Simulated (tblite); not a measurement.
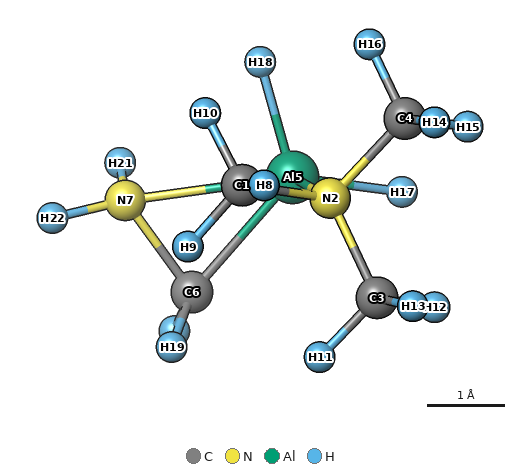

*The structure (ball-and-stick view, seen at a tilt; atoms are numbered from 1 in the order of the input). Sticks mark near contacts.*

Bond lengths as drawn: Al–C 2.03 Å, Al–H 1.57 Å, Al–N 2.07 to 2.22 Å, C–H 1.09 to 1.10 Å, C–N 1.45 to 1.50 Å and H–N 1.02 Å.

**Frequency calculation of C$_{4}$H$_{15}$AlN$_{2}$**

The run: frequency calculation of C$_{4}$H$_{15}$AlN$_{2}$. Method and program: GFN2-xTB harmonic vibrations, gas phase (tblite 0.8.0).

It belongs to a series of runs on one base structure; here: H on Al replaced by CH2NH2.

**What the program printed**
```
mode    cm-1     km/mol
  1     -29.4      5.40
  2      65.0      2.97
  3     112.0      1.46
  4     135.7      2.58
  5     165.0      0.82
  6     190.9      0.81
  7     228.1     29.30
  8     230.5      0.60
  9     252.7      0.81
 10     265.5     16.27
 11     355.1     34.33
 12     420.6      1.02
 13     422.3      0.35
 14     462.1     68.38
 15     467.0      2.42
 16     482.8     13.76
 17     563.0     13.44
 18     595.5    180.74
 19     723.1    633.65
 20     850.3    386.33
 21     886.3     13.01
 22     959.4     33.04
 23    1004.4     39.21
 24    1022.0      0.02
 25    1031.1     27.39
 26    1044.4      8.85
 27    1045.2      7.04
 28    1076.1     11.29
 29    1083.3      9.10
 30    1209.4     32.69
 31    1218.8      5.57
 32    1263.5      2.44
 33    1268.8     10.32
 34    1276.5      4.82
 35    1402.6      2.23
 36    1402.9      2.69
 37    1425.9      5.02
 38    1454.2      0.16
 39    1465.8      1.53
 40    1469.6      1.60
 41    1470.4     11.68
 42    1473.0     16.89
 43    1489.0     31.22
 44    1499.7      1.36
 45    1538.3     29.72
 46    1630.8    452.45
 47    1681.3    280.46
 48    2853.1    152.67
 49    2885.7     77.72
 50    2927.0     17.53
 51    2930.7     14.66
 52    2935.9    139.39
 53    2998.2      5.80
 54    3008.7      6.55
 55    3016.9     14.88
 56    3022.2     12.05
 57    3028.3      1.29
 58    3032.7     34.65
 59    3317.2     33.06
 60    3369.3      2.00
```

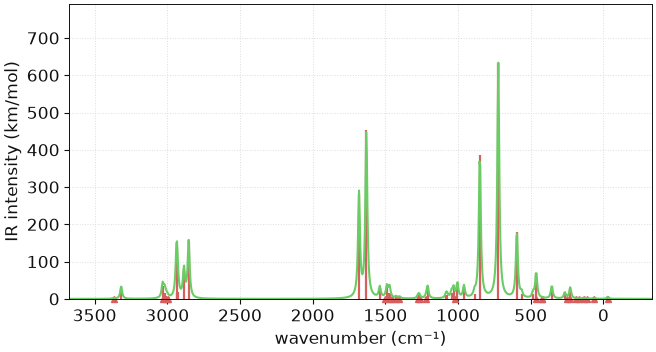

*Harmonic infrared spectrum, unscaled: sticks (degenerate modes added up, dark ones marked on the axis) with a Lorentzian envelope of 16 cm⁻¹ full width, scaled to the tallest stick; imaginary modes are drawn at negative wavenumbers.*

60 modes from 29i to 3369 cm⁻¹, 1 imaginary beyond 8i (29i cm⁻¹): not a clean minimum; so soft a mode can be a shallow saddle, an incomplete relaxation or noise of the force constants. The strongest line is at 723 cm⁻¹ (634 km/mol).

This output came from the following input.

**Input file**
```
{"job": {"kind": "ir", "xc": "GFN2-xTB", "basis": "xTB"}, "charge": 0, "multiplicity": 1}
C     -0.959253     1.293469    -0.235398
N     -0.899588    -0.126282     0.059764
C     -0.975843    -0.930523    -1.146530
C     -1.973296    -0.493149     0.965418
Al     0.815866    -0.624804     1.098741
C      2.296073    -0.163881    -0.208745
N      2.278450     0.998378     0.732878
H     -1.927947     1.582195    -0.658592
H     -0.168125     1.548497    -0.937157
H     -0.783571     1.844410     0.688100
H     -0.211133    -0.608018    -1.849938
H     -0.772026    -1.967550    -0.878116
H     -1.959940    -0.860251    -1.622300
H     -2.959284    -0.320087     0.521092
H     -1.867724    -1.545616     1.223844
H     -1.878290     0.087886     1.880745
H      0.525423    -2.155301     1.286631
H      0.515377     0.215235     2.393292
H      2.066162     0.230867    -1.207837
H      3.304610    -0.592177    -0.293212
H      2.841939     0.759499     1.544045
H      2.681708     1.846589     0.340365
```

The first line tells a small driver script what to run in tblite; the rest is the geometry in Å.

Launched with:
```bash
OMP_NUM_THREADS=1 python <driver script> task.json out
```

**Summary**

- outcome: converged
- total energy: −629.1865 eV
- zero-point energy: 115.9470 kcal/mol
- hardware: 1 CPU thread, shared host
- wall time: 1.4 s
- peak memory: 0.18 GiB

Hardware: one thread of Arm Neoverse N1. The machine was shared with other jobs.
